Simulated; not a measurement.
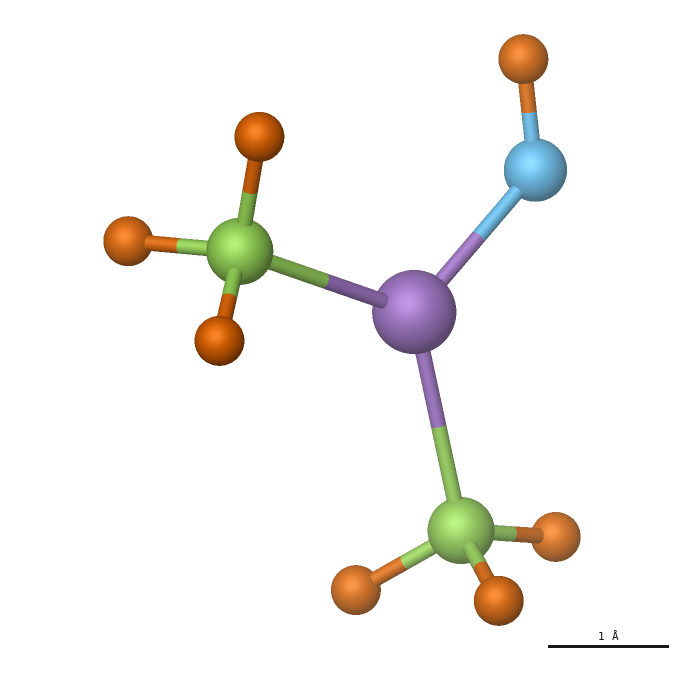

The picture shows a molecular structure as a ball-and-stick model. Colours: aluminium purple, carbon green, oxygen blue, hydrogen orange.

**Give the formula.**

C2H7AlO, 11 atoms: 2 carbon, 7 hydrogen, 1 aluminium and 1 oxygen.

**Count the bonded pairs by element.**

6 C–H, 2 C–Al, 1 O–H, 1 Al–O. Sticks follow a distance rule.

The parts below concern this one geometry. Atoms keep their numbers from picture to picture. The computed structure is the end point of a PBE0-D4/def2-TZVP optimisation.

Geometry

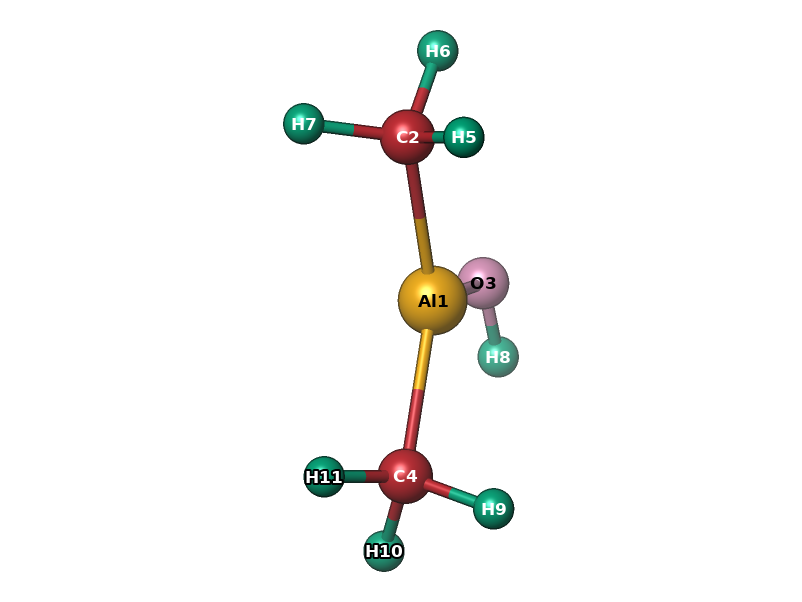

O3 lies behind Al1. The molecule seen a little off the Al1–O3 bond, Al1 in front. Depth is shown by fading: the farther an atom, the more it takes the colour of the background.

**What is the torsion angle C2–Al1–O3–H8? The sign is positive where the front bond must turn clockwise to cover the back bond.**

180°, antiperiplanar (anti).

Charges

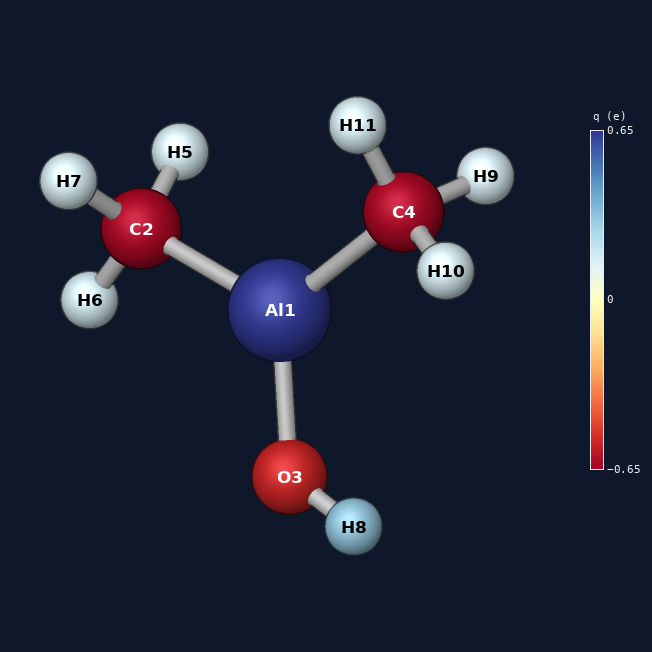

Atoms are coloured by their Mulliken charges. Properties computed with RKS PBE0-D4/def2-TZVP.

List the Mulliken charges.

| atom | value (e) |
| --- | --- |
| Al1 | 0.64 |
| C2 | −0.62 |
| O3 | −0.55 |
| C4 | −0.62 |
| H5 | 0.14 |
| H6 | 0.15 |
| H7 | 0.14 |
| H8 | 0.31 |
| H9 | 0.14 |
| H10 | 0.14 |
| H11 | 0.14 |

Vibrations

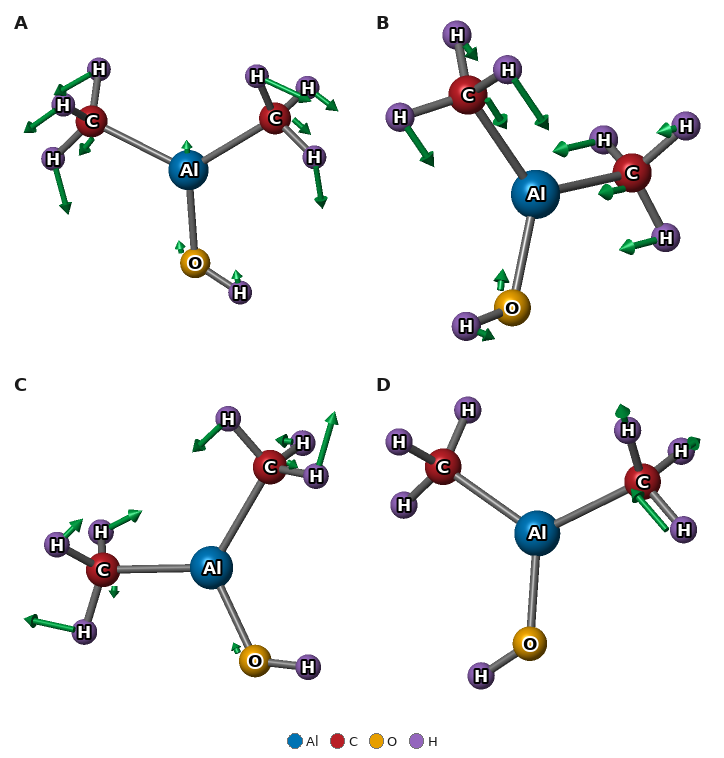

4 normal modes of one molecule or complex, as arrows. Harmonic vibrations computed with RKS PBE0-D4/def2-TZVP at a stationary point of the same level.

**Match the panels to the wavenumbers 162 cm⁻¹, 551 cm⁻¹, 707 cm⁻¹, 3136 cm⁻¹.**

A: 162 cm⁻¹
B: 551 cm⁻¹
C: 707 cm⁻¹, Al–C–H bending
D: 3136 cm⁻¹, C–H stretching

Dipole moment

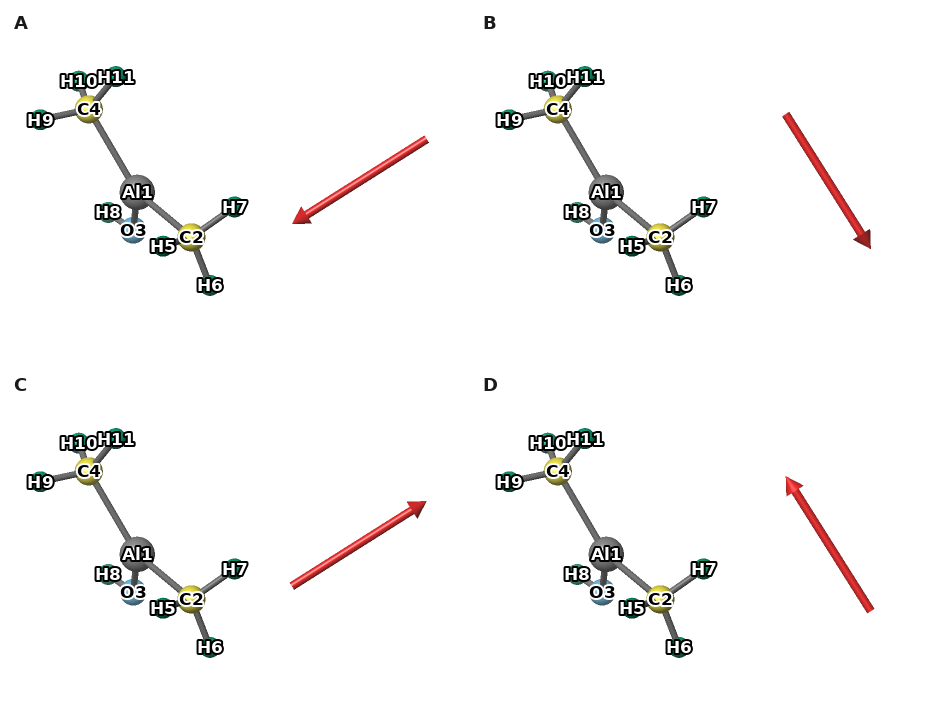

The same molecule four times, each with an arrow. Level of theory: RKS PBE0-D4/def2-TZVP.

**Which arrow points along the dipole moment, from the negative to the positive end?**

D. The dipole moment is 1.32 D; it points from the side of H6 to the side of H10 (the outermost atoms at the two ends).

Mulliken values depend strongly on the basis set and can even reverse the polarity of a bond.

Wall time of the runs with 11 atoms in the input: PBE0-D4/def2-TZVP relaxation, 55 s; PBE0-D4/def2-TZVP vibrational analysis, 1.7 min. They ran on 4 threads of Arm Neoverse V1. Launch command: `dft run in.yaml --threads 4 --pin off --events-out ev --progress --plain --max-ram 9574MiB`. This isn't a like-for-like benchmark. The hosts were shared, so the times are rough. The program was a development build.
